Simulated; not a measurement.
AlHBrClF$_{2}$: nudged elastic band

System: AlHBrClF$_{2}$.
Method: RKS r2SCAN-D4/def2-SVP.

It belongs to a series of runs on one base structure; here: band between the two ends.

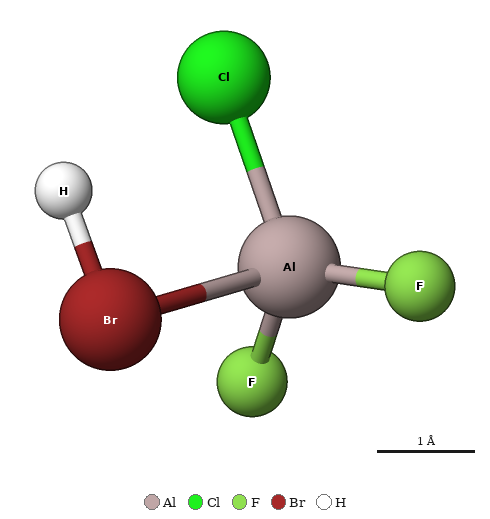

**Figure 1.** The structure as given in the input (ball-and-stick view, seen at a tilt). Sticks mark near contacts.

The input
```yaml
crystal:
  periodic: [false, false, false]
  atoms:
    - { symbol: Al, position_ang: [0.002364, -0.007552, 0.160243] }
    - { symbol: Cl, position_ang: [-0.010545, 0.667412, 2.153608] }
    - { symbol: F, position_ang: [1.419292, 0.089832, -0.692414] }
    - { symbol: F, position_ang: [-1.425895, -0.008332, -0.679037] }
    - { symbol: Br, position_ang: [0.094272, -2.595152, 0.787501] }
    - { symbol: H, position_ang: [0.098112, -2.174108, 2.156899] }
basis:
  gaussian: { orbitals: def2-SVP }
hamiltonian:
  xc: r2scan
  dispersion: d4
neb:
  order_check: false
  images: 9
  f_tol: 0.03
  max_iterations: 60
  spring: 20.0
  final_atoms:
    - { symbol: Al, position_ang: [0.01992404, -0.54045584, -0.12794267] }
    - { symbol: Cl, position_ang: [0.01391448, 0.09756921, 2.30867256] }
    - { symbol: F, position_ang: [1.41633219, 0.22530045, -0.58375865] }
    - { symbol: F, position_ang: [-1.43170203, 0.12711081, -0.56524931] }
    - { symbol: Br, position_ang: [0.09926391, -2.76786721, 0.25634223] }
    - { symbol: H, position_ang: [0.05986742, -1.16955742, 2.59873585] }
  initial_path:
    images:
      - { positions_ang: [[0.002364, -0.007552, 0.160243], [-0.010545, 0.667412, 2.153608], [1.419292, 0.089832, -0.692414], [-1.425895, -0.008332, -0.679037], [0.094272, -2.595152, 0.787501], [0.098112, -2.174108, 2.156899]] }
      - { positions_ang: [[0.00046717, -0.00568061, 0.12864267], [-0.00834489, 0.53265045, 2.23932984], [1.42620323, 0.07504204, -0.72333354], [-1.43532616, -0.0080457, -0.71092755], [0.10114951, -2.58996929, 0.79963646], [0.09345114, -2.03189689, 2.15345213]] }
      - { positions_ang: [[-0.00142966, -0.00380922, 0.09704234], [-0.00614478, 0.3978889, 2.32505168], [1.43311446, 0.06025208, -0.75425309], [-1.44475731, -0.00775939, -0.74281811], [0.10802701, -2.58478658, 0.81177193], [0.08879028, -1.88968578, 2.15000525]] }
      - { positions_ang: [[-0.00332648, -0.00193783, 0.06544201], [-0.00394467, 0.26312734, 2.41077351], [1.44002568, 0.04546211, -0.78517263], [-1.45418847, -0.00747309, -0.77470866], [0.11490452, -2.57960386, 0.82390739], [0.08412942, -1.74747468, 2.14655838]] }
      - { positions_ang: [[-0.00522331, -6.643e-05, 0.03384168], [-0.00174456, 0.12836579, 2.49649535], [1.44693691, 0.03067215, -0.81609218], [-1.46361963, -0.00718679, -0.80659921], [0.12178203, -2.57442115, 0.83604286], [0.07946856, -1.60526357, 2.14311151]] }
      - { positions_ang: [[-0.00712014, 0.00180496, 0.00224134], [0.00045555, -0.00639576, 2.58221719], [1.45384814, 0.01588219, -0.84701172], [-1.47305079, -0.00690049, -0.83848977], [0.12865954, -2.56923844, 0.84817832], [0.0748077, -1.46305246, 2.13966463]] }
      - { positions_ang: [[-0.0017113, -0.1066472, -0.02379546], [0.00314734, 0.01439723, 2.52750826], [1.44634495, 0.05776584, -0.79436111], [-1.46478104, 0.01990177, -0.78384168], [0.12278041, -2.60896419, 0.7298111], [0.07181964, -1.40435345, 2.23147888]] }
      - { positions_ang: [[0.00369753, -0.21509936, -0.04983226], [0.00583912, 0.03519023, 2.47279934], [1.43884176, 0.09964949, -0.74171049], [-1.45651129, 0.04670403, -0.72919359], [0.11690128, -2.64868995, 0.61144388], [0.06883159, -1.34565444, 2.32329312]] }
      - { positions_ang: [[0.00910637, -0.32355152, -0.07586906], [0.00853091, 0.05598322, 2.41809041], [1.43133857, 0.14153315, -0.68905988], [-1.44824154, 0.07350629, -0.6745455], [0.11102216, -2.6884157, 0.49307666], [0.06584353, -1.28695544, 2.41510736]] }
      - { positions_ang: [[0.0145152, -0.43200368, -0.10190587], [0.0112227, 0.07677622, 2.36338149], [1.42383538, 0.1834168, -0.63640927], [-1.43997179, 0.10030855, -0.6198974], [0.10514303, -2.72814146, 0.37470945], [0.06285547, -1.22825643, 2.5069216]] }
      - { positions_ang: [[0.01992404, -0.54045584, -0.12794267], [0.01391448, 0.09756921, 2.30867256], [1.41633219, 0.22530045, -0.58375865], [-1.43170203, 0.12711081, -0.56524931], [0.09926391, -2.76786721, 0.25634223], [0.05986742, -1.16955742, 2.59873585]] }
```

Machine: 4 threads of Arm Neoverse V1, 24 GiB of memory available, shared host.

Launched with:
```bash
dft run input.yaml --threads 4 --pin off --max-ram 5120MiB --backend cpu --events-out ev --progress --plain --runs-dir out
```

Output
```
Engine: dft, aarch64-unknown-linux-gnu
Functional definition: r2SCAN
  parameter k0 = 0.174
  parameter k1 = 0.065
  parameter a1 = 4.9479
  exchange = r2scan_x(k0 = k0, k1 = k1, a1 = a1)
  correlation = r2scan_c
1087 factors; their error is unknown
mean field evaluation 1: about -94595.5934 eV, gradient 5.1e1 eV
mean field evaluation 2: about -94584.2764 eV, gradient 9.9e1 eV
mean field evaluation 4: about -94599.6856 eV, gradient 2.2e0 eV
mean field evaluation 8: about -94599.6949 eV, gradient 2.2e-2 eV
mean field evaluation 16: about -94599.5971 eV, gradient 2.5e-5 eV
mean field -94599.59709895 eV, -3476.4710714764 hartree, gradient 2.6e-5 eV, S^2 0.000000; 0 other end points of the search recorded, 0 dependent functions left out
the calculation of the forces begins
reference -94599.59711002 eV, -3476.4710718832 hartree; 42, 42 occupied and 59, 59 virtual orbitals, 1087 factors
1087 factors; their error is unknown
mean field evaluation 32: about -94599.6122 eV, gradient 4.7e-5 eV
mean field -94599.61219248 eV, -3476.4716261534 hartree, gradient 4.8e-5 eV, S^2 0.000000; 0 other end points of the search recorded, 0 dependent functions left out
[... from here on the field's lines of each further geometry are left out, up to the last ...]
NEB iter   1: max|band force component| = 2.709e0 eV/Å  barrier→ = 1.1835 eV  barrier← = 1.1985 eV  Δτ_max = 0.2000 Å  (298 SCF iters)
NEB iter   2: max|band force component| = 1.231e0 eV/Å  barrier→ = 0.4474 eV  barrier← = 0.4623 eV  Δτ_max = 0.1942 Å  (295 SCF iters)
NEB iter   3: max|band force component| = 6.616e-1 eV/Å  barrier→ = 0.1938 eV  barrier← = 0.2087 eV  Δτ_max = 0.0604 Å  (278 SCF iters)
NEB iter   4: max|band force component| = 3.722e-1 eV/Å  barrier→ = 0.1562 eV  barrier← = 0.1711 eV  CI = image 5  Δτ_max = 0.0486 Å  (254 SCF iters)
NEB iter   5: max|band force component| = 4.168e-1 eV/Å  barrier→ = 0.1457 eV  barrier← = 0.1606 eV  CI = image 5  Δτ_max = 0.0120 Å  (257 SCF iters)
NEB iter   6: max|band force component| = 2.688e-1 eV/Å  barrier→ = 0.1420 eV  barrier← = 0.1569 eV  CI = image 5  Δτ_max = 0.0192 Å  (256 SCF iters)
NEB iter   7: max|band force component| = 9.520e-2 eV/Å  barrier→ = 0.1355 eV  barrier← = 0.1504 eV  CI = image 5  Δτ_max = 0.0212 Å  (265 SCF iters)
NEB iter   8: max|band force component| = 5.508e-2 eV/Å  barrier→ = 0.1320 eV  barrier← = 0.1470 eV  CI = image 5  Δτ_max = 0.0125 Å  (251 SCF iters)
the calculation of the forces begins
reference -94599.60447853 eV, -3476.4713426709 hartree; 42, 42 occupied and 59, 59 virtual orbitals, 1087 factors
1087 factors; their error is unknown
mean field evaluation 832: about -94599.4652 eV, gradient 7.0e-2 eV
mean field -94599.46519299 eV, -3476.4662240218 hartree, gradient 8.2e-6 eV, S^2 0.000000; 1 other end points of the search recorded, 0 dependent functions left out
the calculation of the forces begins
reference -94599.46520389 eV, -3476.4662244224 hartree; 42, 42 occupied and 59, 59 virtual orbitals, 1087 factors
NEB iter   9: max|band force component| = 2.180e-2 eV/Å  barrier→ = 0.1314 eV  barrier← = 0.1463 eV  CI = image 5  Δτ_max = 0.0000 Å  (482 SCF iters)
```

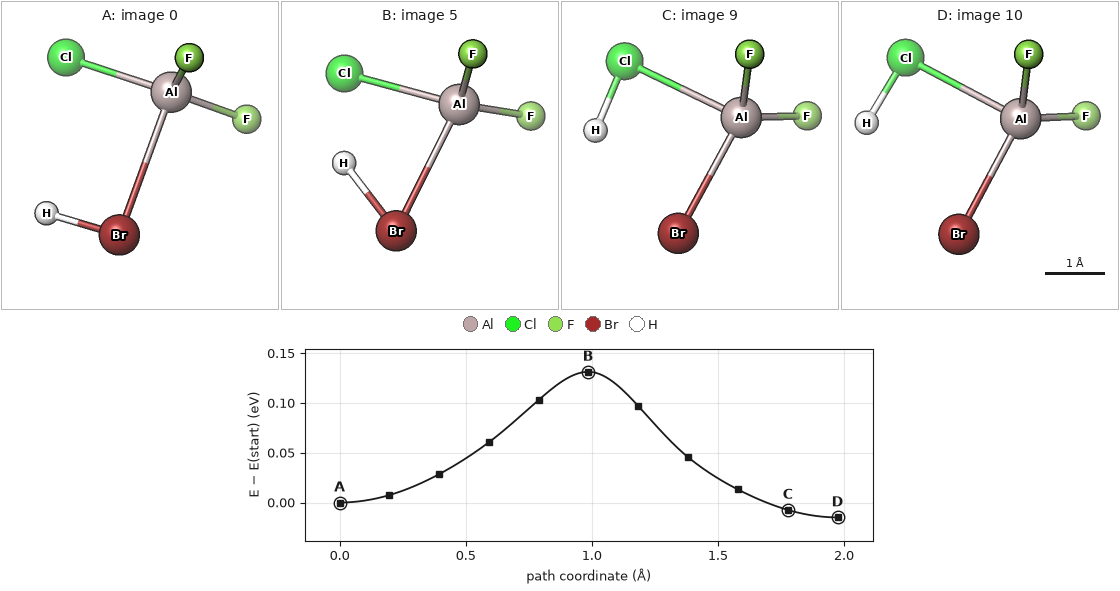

**Figure 2.** Images of the last band (counted from 0; ball-and-stick, seen at a tilt) above the energy along the path; the line is a cubic interpolation that uses the forces. The highest image is number 5, 0.131 eV above the start and 0.146 eV above the end (the climbing image); the end lies 0.015 eV below the start. The path is 1.97 Å long. The band converged in 9 iterations.

```
Total energy: -94599.50321583 eV, -3476.4676213356 hartree
Atom 0 at     0.013502    -0.303139     0.081733 Å, force    -0.000871    -0.011864     0.020696 eV/Å
Atom 1 at     0.010366     0.187404     2.272588 Å, force     0.002526     0.000976    -0.000419 eV/Å
Atom 2 at     1.435091     0.124927    -0.644588 Å, force     0.021254     0.006452    -0.008361 eV/Å
Atom 3 at    -1.443388     0.029529    -0.624296 Å, force    -0.021790     0.003539    -0.010355 eV/Å
Atom 4 at     0.097220    -2.631089     0.815632 Å, force     0.000196     0.001908     0.000093 eV/Å
Atom 5 at     0.064809    -1.435532     1.985731 Å, force    -0.001314    -0.001011    -0.001654 eV/Å
Dipole moment:     0.013490    -0.314670     0.383288 e Å
this run last wrote the band of iteration 9 to [file]
```

The last band as extended XYZ (Å, eV, eV/Å)
```
6
Properties=species:S:1:pos:R:3:forces:R:3 image=0 energy=-94599.63459
Al    0.0024   -0.0076    0.1602   -0.0010  -0.0021  -0.0019
Cl   -0.0105    0.6674    2.1536    0.0001   0.0012   0.0059
F     1.4193    0.0898   -0.6924    0.0058   0.0030  -0.0052
F    -1.4259   -0.0083   -0.6790   -0.0049   0.0025  -0.0039
Br    0.0943   -2.5952    0.7875    0.0005  -0.0011   0.0060
H     0.0981   -2.1741    2.1569   -0.0005  -0.0035  -0.0010
6
Properties=species:S:1:pos:R:3:forces:R:3 image=1 energy=-94599.62708
Al    0.0044   -0.0452    0.1562    0.0023   0.0088   0.0178
Cl   -0.0045    0.5685    2.1799   -0.0023   0.0341  -0.0200
F     1.4226    0.0931   -0.6872    0.0052   0.0038  -0.0080
F    -1.4299   -0.0073   -0.6704   -0.0070   0.0035  -0.0074
Br    0.0991   -2.6167    0.7999   -0.0006   0.0095  -0.0014
H     0.0859   -2.0203    2.1085    0.0023  -0.0597   0.0190
6
Properties=species:S:1:pos:R:3:forces:R:3 image=2 energy=-94599.60608
Al    0.0058   -0.0899    0.1529    0.0010   0.0346   0.0205
Cl   -0.0014    0.4772    2.2038   -0.0030   0.0649  -0.0231
F     1.4274    0.0940   -0.6747    0.0020  -0.0016  -0.0121
F    -1.4346   -0.0068   -0.6579   -0.0036  -0.0014  -0.0120
Br    0.0994   -2.6345    0.8157   -0.0001   0.0058  -0.0127
H     0.0811   -1.8679    2.0470    0.0037  -0.1022   0.0394
6
Properties=species:S:1:pos:R:3:forces:R:3 image=3 energy=-94599.57409
Al    0.0084   -0.1460    0.1429   -0.0015   0.0722   0.0415
Cl    0.0030    0.3797    2.2277   -0.0031   0.0963  -0.0301
F     1.4317    0.0986   -0.6639    0.0024  -0.0102  -0.0140
F    -1.4387   -0.0003   -0.6453   -0.0028  -0.0109  -0.0153
Br    0.0994   -2.6394    0.8332   -0.0002  -0.0097  -0.0065
H     0.0739   -1.7205    1.9921    0.0053  -0.1377   0.0244
6
Properties=species:S:1:pos:R:3:forces:R:3 image=4 energy=-94599.53165
Al    0.0110   -0.2191    0.1205   -0.0035   0.0978   0.0639
Cl    0.0068    0.2773    2.2508   -0.0024   0.1032  -0.0318
F     1.4344    0.1105   -0.6534    0.0105  -0.0153  -0.0163
F    -1.4418    0.0133   -0.6340   -0.0101  -0.0171  -0.0183
Br    0.0984   -2.6328    0.8387    0.0000  -0.0110   0.0237
H     0.0688   -1.5772    1.9641    0.0054  -0.1575  -0.0212
6
Properties=species:S:1:pos:R:3:forces:R:3 image=5 energy=-94599.50321
Al    0.0135   -0.3031    0.0817   -0.0009  -0.0119   0.0207
Cl    0.0104    0.1874    2.2726    0.0025   0.0010  -0.0004
F     1.4351    0.1249   -0.6446    0.0213   0.0065  -0.0084
F    -1.4434    0.0295   -0.6243   -0.0218   0.0035  -0.0104
Br    0.0972   -2.6311    0.8156    0.0002   0.0019   0.0001
H     0.0648   -1.4355    1.9857   -0.0013  -0.0010  -0.0017
6
Properties=species:S:1:pos:R:3:forces:R:3 image=6 energy=-94599.53742
Al    0.0155   -0.3829    0.0341    0.0128  -0.1134  -0.0858
Cl    0.0122    0.1192    2.3023    0.0066  -0.0729   0.0320
F     1.4343    0.1537   -0.6259   -0.0177   0.0165   0.0237
F    -1.4439    0.0594   -0.6060    0.0062   0.0183   0.0170
Br    0.0970   -2.6494    0.7284    0.0007  -0.0286  -0.1000
H     0.0626   -1.3278    2.0539   -0.0085   0.1801   0.1131
6
Properties=species:S:1:pos:R:3:forces:R:3 image=7 energy=-94599.58892
Al    0.0176   -0.4486   -0.0179    0.0019  -0.0711  -0.0598
Cl    0.0137    0.0974    2.3248    0.0016  -0.0068   0.0131
F     1.4293    0.1816   -0.6067   -0.0016   0.0119   0.0117
F    -1.4406    0.0860   -0.5878    0.0011   0.0103   0.0112
Br    0.0975   -2.6810    0.6112    0.0000  -0.0335  -0.1014
H     0.0601   -1.2633    2.1632   -0.0031   0.0893   0.1252
6
Properties=species:S:1:pos:R:3:forces:R:3 image=8 energy=-94599.62141
Al    0.0187   -0.4906   -0.0623    0.0045  -0.0160  -0.0244
Cl    0.0133    0.0971    2.3287   -0.0004   0.0172   0.0000
F     1.4259    0.2027   -0.5907   -0.0093   0.0002  -0.0024
F    -1.4383    0.1061   -0.5731    0.0062   0.0002  -0.0034
Br    0.0987   -2.7136    0.4868   -0.0008  -0.0229  -0.0705
H     0.0593   -1.2297    2.2975   -0.0002   0.0214   0.1006
6
Properties=species:S:1:pos:R:3:forces:R:3 image=9 energy=-94599.64194
Al    0.0195   -0.5172   -0.0959    0.0025   0.0042  -0.0252
Cl    0.0135    0.0987    2.3215    0.0000   0.0015  -0.0050
F     1.4211    0.2168   -0.5862   -0.0137  -0.0042   0.0026
F    -1.4350    0.1191   -0.5682    0.0116  -0.0030   0.0017
Br    0.0991   -2.7414    0.3688   -0.0003  -0.0121  -0.0349
H     0.0595   -1.2039    2.4469   -0.0001   0.0135   0.0608
6
Properties=species:S:1:pos:R:3:forces:R:3 image=10 energy=-94599.64950
Al    0.0199   -0.5405   -0.1279    0.0002  -0.0009   0.0042
Cl    0.0139    0.0976    2.3087   -0.0001   0.0015  -0.0012
F     1.4163    0.2253   -0.5838    0.0015   0.0010  -0.0009
F    -1.4317    0.1271   -0.5652   -0.0016   0.0009  -0.0008
Br    0.0993   -2.7679    0.2563    0.0001  -0.0022  -0.0013
H     0.0599   -1.1696    2.5987    0.0000  -0.0003   0.0000
```

Summary

```tsv
quantity	value
outcome	converged
highest image above the start	0.131 eV
highest image above the end	0.146 eV
wall time	3.4 min (CPU time 13 min)
peak memory	0.18 GiB
```

Notes

Whether the highest image is a saddle point, and of what order, was not checked.
